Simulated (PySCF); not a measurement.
Geometry relaxation, with input and output: SiCl3 (charge +1) (part 1 of 2)

The run: geometry relaxation of SiCl3, charge +1. Method and program: HF/6-31G*, RHF (PySCF 2.14.0).

The atoms were displaced at random from an optimised geometry. The geometry is that of the parent species in another charge or spin state. Figures and captions count atoms from 1; the log counts them from 0 in places.

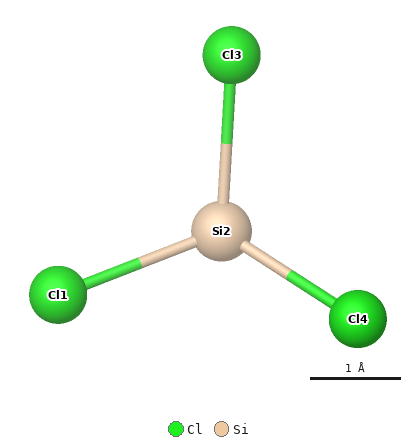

The structure as given in the input (ball-and-stick view, seen on its broad side; atoms are numbered from 1 in the order of the input).

**The input (calc.py)**
```python
import numpy
from pyscf import gto, symm
from pyscf.hessian import thermo
from pyscf.geomopt.geometric_solver import kernel as optimise

molecule = gto.M(
    atom='Cl -1.540968 -0.595037 1.040535; Si 0.074294 0.405635 0.313005; Cl 1.639969 -0.894959 0.249615; Cl -0.240269 1.071697 -1.572744',
    charge=1,
    max_memory=1860,
    basis='6-31g*',
    verbose=3,
    spin=0,
)

mf = molecule.RHF()
mf.conv_tol = 1e-10
mf = mf.newton()
converged, mol_eq = optimise(mf, maxsteps=80)
print('converged:', converged)
print(mol_eq.tostring())

mf.reset(mol_eq)
molecule = mol_eq
mf.kernel()
energy = mf.e_tot
print('E = %.10f Eh' % energy)
hess = mf.Hessian().kernel()
modes = thermo.harmonic_analysis(molecule, hess)
print('frequencies (1/cm)', numpy.round(modes['freq_wavenumber'], 1))
symm.geom.TOLERANCE = 1e-3  # for the symmetry number
th = thermo.thermo(mf, modes['freq_au'], 298.15, 101325)
thermo.dump_thermo(molecule, th)
```

Machine: 1 thread of Arm Neoverse V2, 112 GiB of memory available, shared host.

Command:
```bash
OMP_NUM_THREADS=1 python calc.py
```

**What the program printed**
```
#|     Arguments passed to driver run_optimizer():      |#
customengine              <pyscf.geomopt.geometric_solver.PySCFEngine object>
maxiter                   80
----------------------------------------------------------
Custom engine selected.
Bonds will be generated from interatomic distances less than 1.20 times sum of covalent radii
12 internal coordinates being used (instead of 12 Cartesians)
Internal coordinate system (atoms numbered from 1):
Distance 1-2
Distance 2-3
Distance 2-4
Angle 1-2-3
Angle 1-2-4
Angle 3-2-4
Translation-X 1-4
Translation-Y 1-4
Translation-Z 1-4
Rotation-A 1-4
Rotation-B 1-4
Rotation-C 1-4
<class 'geometric.internal.Distance'> : 3
<class 'geometric.internal.Angle'> : 3
<class 'geometric.internal.TranslationX'> : 1
<class 'geometric.internal.TranslationY'> : 1
<class 'geometric.internal.TranslationZ'> : 1
<class 'geometric.internal.RotationA'> : 1
<class 'geometric.internal.RotationB'> : 1
<class 'geometric.internal.RotationC'> : 1
> ===== Optimization Info: ====
> Job type: Energy minimization
> Maximum number of optimization cycles: 80
> Initial / maximum trust radius (Angstrom): 0.100 / 0.300
> Convergence Criteria:
> Will converge when all 5 criteria are reached:
>  |Delta-E| < 1.00e-06
>  RMS-Grad  < 3.00e-04
>  Max-Grad  < 4.50e-04
>  RMS-Disp  < 1.20e-03
>  Max-Disp  < 1.80e-03
> === End Optimization Info ===

Geometry optimization cycle 1
Cartesian coordinates (Angstrom)
 Atom        New coordinates             dX        dY        dZ
  Cl  -1.540968  -0.595037   1.040535    0.000000  0.000000  0.000000
  Si   0.074294   0.405635   0.313005   -0.000000  0.000000 -0.000000
  Cl   1.639969  -0.894959   0.249615    0.000000  0.000000  0.000000
  Cl  -0.240269   1.071697  -1.572744    0.000000  0.000000  0.000000

WARN: Mole.unit (angstrom) is changed to Bohr

converged SCF energy = -1667.12236933899
--------------- SecondOrderRHF_Scanner gradients ---------------
         x                y                z
0 Cl    -0.0205052149    -0.0310586192    -0.0050127074
1 Si     0.0153733463     0.0760362673     0.0528603110
2 Cl     0.0095788547    -0.0314945825    -0.0161082814
3 Cl    -0.0044469861    -0.0134830656    -0.0317393223
----------------------------------------------
cycle 1: E = -1667.12236934  dE = -1667.12  norm(grad) = 0.113024
Step    0 : Gradient = 5.651e-02/9.387e-02 (rms/max) Energy = -1667.1223693390
Hessian Eigenvalues: 5.00000e-02 5.00000e-02 5.00000e-02 ... 3.07343e-01 3.09077e-01 3.19275e-01

Geometry optimization cycle 2
Cartesian coordinates (Angstrom)
 Atom        New coordinates             dX        dY        dZ
  Cl  -1.570129  -0.556156   1.097237   -0.029161  0.038881  0.056702
  Si   0.042746   0.270596   0.211146   -0.031548 -0.135039 -0.101859
  Cl   1.704157  -0.875582   0.295922    0.064188  0.019377  0.046307
  Cl  -0.243747   1.148478  -1.573893   -0.003478  0.076781 -0.001149
converged SCF energy = -1667.14998561223
--------------- SecondOrderRHF_Scanner gradients ---------------
         x                y                z
0 Cl    -0.0229573616    -0.0233173969     0.0037756124
1 Si     0.0093237366     0.0510678243     0.0343605702
2 Cl     0.0178880957    -0.0260876162    -0.0082486584
3 Cl    -0.0042544707    -0.0016628112    -0.0298875243
----------------------------------------------
cycle 2: E = -1667.14998561  dE = -0.0276163  norm(grad) = 0.083326
Step    1 : Displace = 1.092e-01/1.721e-01 (rms/max) Trust = 1.000e-01 (=) Grad = 4.166e-02/6.225e-02 (rms/max) E (change) = -1667.1499856122 (-2.762e-02) Quality = 1.096
Hessian Eigenvalues: 5.00000e-02 5.00000e-02 5.00000e-02 ... 3.08287e-01 3.14040e-01 3.27967e-01

Geometry optimization cycle 3
Cartesian coordinates (Angstrom)
 Atom        New coordinates             dX        dY        dZ
  Cl  -1.578035  -0.501464   1.157414   -0.007906  0.054692  0.060177
  Si  -0.004152   0.095080   0.076117   -0.046897 -0.175516 -0.135029
  Cl   1.750320  -0.833048   0.346860    0.046163  0.042534  0.050938
  Cl  -0.235107   1.226768  -1.549980    0.008640  0.078289  0.023913
converged SCF energy = -1667.16919123192
--------------- SecondOrderRHF_Scanner gradients ---------------
         x                y                z
0 Cl    -0.0206181111    -0.0124877515     0.0120215234
1 Si     0.0008532532     0.0189813368     0.0100685473
2 Cl     0.0217859290    -0.0157959599     0.0003572027
3 Cl    -0.0020210710     0.0093023746    -0.0224472734
----------------------------------------------
cycle 3: E = -1667.16919123  dE = -0.0192056  norm(grad) = 0.0500672
Step    2 : Displace = 1.334e-01/2.264e-01 (rms/max) Trust = 1.414e-01 (+) Grad = 2.503e-02/2.694e-02 (rms/max) E (change) = -1667.1691912319 (-1.921e-02) Quality = 1.006
Hessian Eigenvalues: 5.00000e-02 5.00000e-02 5.00000e-02 ... 3.08336e-01 3.12861e-01 3.24055e-01

Geometry optimization cycle 4
Cartesian coordinates (Angstrom)
 Atom        New coordinates             dX        dY        dZ
  Cl  -1.584804  -0.474231   1.190024   -0.006769  0.027233  0.032610
  Si  -0.027865   0.005288   0.007181   -0.023713 -0.089792 -0.068936
  Cl   1.776981  -0.812673   0.373602    0.026662  0.020375  0.026742
  Cl  -0.231287   1.268952  -1.540396    0.003820  0.042185  0.009585
converged SCF energy = -1667.16933412604
--------------- SecondOrderRHF_Scanner gradients ---------------
         x                y                z
0 Cl    -0.0244110921    -0.0086669141     0.0197636868
1 Si    -0.0029989222     0.0029325686    -0.0014952435
2 Cl     0.0290627529    -0.0131867286     0.0056701208
3 Cl    -0.0016527386     0.0189210741    -0.0239385642
----------------------------------------------
cycle 4: E = -1667.16933413  dE = -0.000142894  norm(grad) = 0.0553708
Step    3 : Displace = 6.884e-02/1.157e-01 (rms/max) Trust = 2.000e-01 (+) Grad = 2.769e-02/3.258e-02 (rms/max) E (change) = -1667.1693341260 (-1.429e-04) Quality = 2.018
Hessian Eigenvalues: 5.00000e-02 5.00000e-02 5.00000e-02 ... 2.62880e-01 3.08675e-01 3.15182e-01
Inverse iteration for Cartesians failed
Internal coordinate system may have changed
-- Added: --
Out-of-Plane 2-1-3-4
-- Deleted: --
Angle 1-2-3
Refreshing coordinate system and resetting rotations
Updating Hessian using 3 steps from history
Skipping optimization step
Hessian Eigenvalues: 8.98162e-03 5.00000e-02 5.00000e-02 ... 3.08072e-01 3.15614e-01 3.63828e-01

Geometry optimization cycle 5
Cartesian coordinates (Angstrom)
 Atom        New coordinates             dX        dY        dZ
  Cl  -1.260579  -0.552577   1.211673    0.324225 -0.078346  0.021650
  Si  -0.051781   0.046379  -0.164141   -0.023917  0.041091 -0.171321
  Cl   1.498593  -0.846315   0.563297   -0.278388 -0.033641  0.189694
  Cl  -0.253207   1.339849  -1.580418   -0.021920  0.070896 -0.040023
converged SCF energy = -1667.14608913611
--------------- SecondOrderRHF_Scanner gradients ---------------
         x                y                z
0 Cl     0.0534110677    -0.0080560458    -0.0049645881
1 Si    -0.0058100194     0.0065797089    -0.0201320416
2 Cl    -0.0484946057     0.0017210944     0.0205475756
3 Cl     0.0008935574    -0.0002447575     0.0045490542
----------------------------------------------
cycle 5: E = -1667.14608914  dE = 0.023245  norm(grad) = 0.0788865
Step    4 : Displace = 2.574e-01/3.385e-01 (rms/max) Trust = 2.828e-01 (+) Grad = 3.944e-02/5.424e-02 (rms/max) E (change) = -1667.1460891361 (+2.324e-02) Quality = -2.266
Rejecting step - quality is lower than -1.0
Hessian Eigenvalues: 8.98162e-03 5.00000e-02 5.00000e-02 ... 3.08072e-01 3.15614e-01 3.63828e-01

Geometry optimization cycle 6
Cartesian coordinates (Angstrom)
 Atom        New coordinates             dX        dY        dZ
  Cl  -1.420026  -0.510493   1.189569   -0.159447  0.042084 -0.022105
  Si  -0.035733   0.035125  -0.072229    0.016048 -0.011255  0.091912
  Cl   1.633322  -0.828849   0.462674    0.134728  0.017466 -0.100622
  Cl  -0.244536   1.291553  -1.549603    0.008671 -0.048295  0.030816
converged SCF energy = -1667.16974437802
--------------- SecondOrderRHF_Scanner gradients ---------------
         x                y                z
0 Cl     0.0133302584    -0.0066095643     0.0052595062
1 Si    -0.0041425825     0.0068321882    -0.0124910745
2 Cl    -0.0091836020    -0.0045477436     0.0110255576
3 Cl    -0.0000040740     0.0043251197    -0.0037939893
----------------------------------------------
cycle 6: E = -1667.16974438  dE = -0.0236552  norm(grad) = 0.0269925
Step    5 : Displace = 1.278e-01/1.698e-01 (rms/max) Trust = 1.287e-01 (x) Grad = 1.350e-02/1.578e-02 (rms/max) E (change) = -1667.1697443780 (-4.103e-04) Quality = 0.054
Hessian Eigenvalues: 2.53778e-02 5.00000e-02 5.00000e-02 ... 3.07912e-01 3.10632e-01 4.26815e-01

Geometry optimization cycle 7
Cartesian coordinates (Angstrom)
 Atom        New coordinates             dX        dY        dZ
  Cl  -1.485396  -0.477355   1.162923   -0.065370  0.033138 -0.026646
  Si  -0.026343   0.018077  -0.028186    0.009390 -0.017048  0.044043
  Cl   1.685293  -0.807862   0.408128    0.051972  0.020986 -0.054546
  Cl  -0.240528   1.254477  -1.512453    0.004008 -0.037077  0.037149
converged SCF energy = -1667.17427698878
--------------- SecondOrderRHF_Scanner gradients ---------------
         x                y                z
0 Cl     0.0061098415    -0.0028542360     0.0019391522
1 Si    -0.0026668242     0.0050537363    -0.0071370481
2 Cl    -0.0039691961    -0.0019387625     0.0045213515
3 Cl     0.0005261788    -0.0002607378     0.0006765445
----------------------------------------------
cycle 7: E = -1667.17427699  dE = -0.00453261  norm(grad) = 0.0131752
Step    6 : Displace = 6.574e-02/7.826e-02 (rms/max) Trust = 6.390e-02 (-) Grad = 6.588e-03/9.143e-03 (rms/max) E (change) = -1667.1742769888 (-4.533e-03) Quality = 0.789
Hessian Eigenvalues: 4.61429e-02 5.00000e-02 5.00000e-02 ... 3.07684e-01 3.10813e-01 5.67660e-01

Geometry optimization cycle 8
Cartesian coordinates (Angstrom)
 Atom        New coordinates             dX        dY        dZ
  Cl  -1.556287  -0.448389   1.164613   -0.070891  0.028966  0.001690
  Si  -0.026560  -0.024600  -0.012065   -0.000218 -0.042677  0.016121
  Cl   1.752944  -0.791641   0.376097    0.067651  0.016221 -0.032031
  Cl  -0.237070   1.251966  -1.498234    0.003458 -0.002510  0.014220
converged SCF energy = -1667.17423989954
--------------- SecondOrderRHF_Scanner gradients ---------------
         x                y                z
0 Cl    -0.0108827324    -0.0023144886     0.0096962989
1 Si    -0.0020016438    -0.0018711069    -0.0048996564
2 Cl     0.0134631207    -0.0045793596     0.0035695488
3 Cl    -0.0005787445     0.0087649551    -0.0083661913
----------------------------------------------
cycle 8: E = -1667.1742399  dE = 3.70892e-05  norm(grad) = 0.0247274
Step    7 : Displace = 5.923e-02/7.676e-02 (rms/max) Trust = 9.037e-02 (+) Grad = 1.236e-02/1.476e-02 (rms/max) E (change) = -1667.1742398995 (+3.709e-05) Quality = -0.031
Hessian Eigenvalues: 4.99935e-02 5.00000e-02 5.00000e-02 ... 3.05003e-01 3.08731e-01 4.18784e-01

Geometry optimization cycle 9
Cartesian coordinates (Angstrom)
 Atom        New coordinates             dX        dY        dZ
  Cl  -1.555628  -0.436325   1.137536    0.000659  0.012065 -0.027077
  Si  -0.017877  -0.019330   0.012366    0.008684  0.005270  0.024431
  Cl   1.744388  -0.781398   0.354689   -0.008556  0.010243 -0.021408
  Cl  -0.237857   1.224389  -1.474179   -0.000787 -0.027578  0.024054
converged SCF energy = -1667.17527033603
--------------- SecondOrderRHF_Scanner gradients ---------------
         x                y                z
0 Cl    -0.0018833176     0.0012294609    -0.0001125368
1 Si    -0.0000150067    -0.0025178496     0.0009399910
2 Cl     0.0016839025     0.0009800958    -0.0011181467
3 Cl     0.0002144218     0.0003082929     0.0002906924
```

The PySCF run behind this (4 atoms in its input) took 2.4 min on one thread of Arm Neoverse V2. The machine was shared, so the time is rough.
